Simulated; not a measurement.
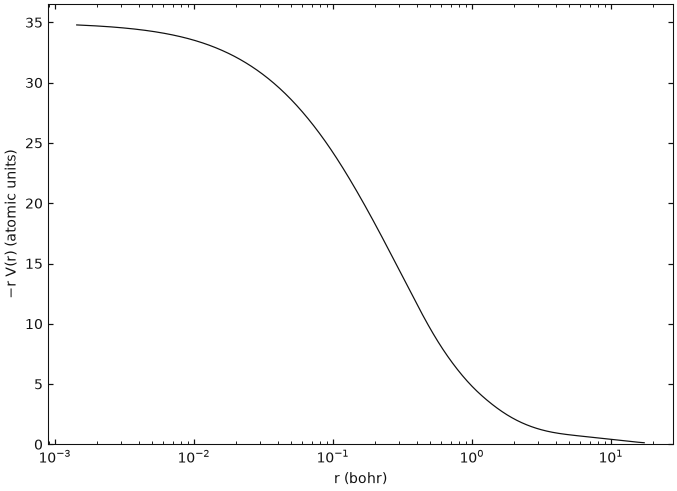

The plot shows the screened charge −r V(r) of the Kohn-Sham potential of spin up for an atom or ion. All numbers are computed, not measured: scalar-relativistic Kohn-Sham, LDA (Slater exchange, Perdew-Wang correlation), spin-polarised, spherical densities, point nucleus (the in-house radial solver).

**Estimate the nuclear charge and the net charge, and name the species.**

The curve was computed for Br (Z = 35) in [Ar] 3d8 4s2 4p5 4d2 (high spin). Close to the nucleus it reaches 34.8, near the nuclear charge 35. It falls through 17.5, midway between the nuclear and the ionic charge, at r = 0.22 bohr, and stands at 0.13 at the end of the plot (r = 17 bohr); the net charge is 0. The exact potential would level off one unit above the net charge. The configuration can't be read off this curve.

Time and hardware: the run behind this took 0.22 s of wall time on one thread (processor not recorded).
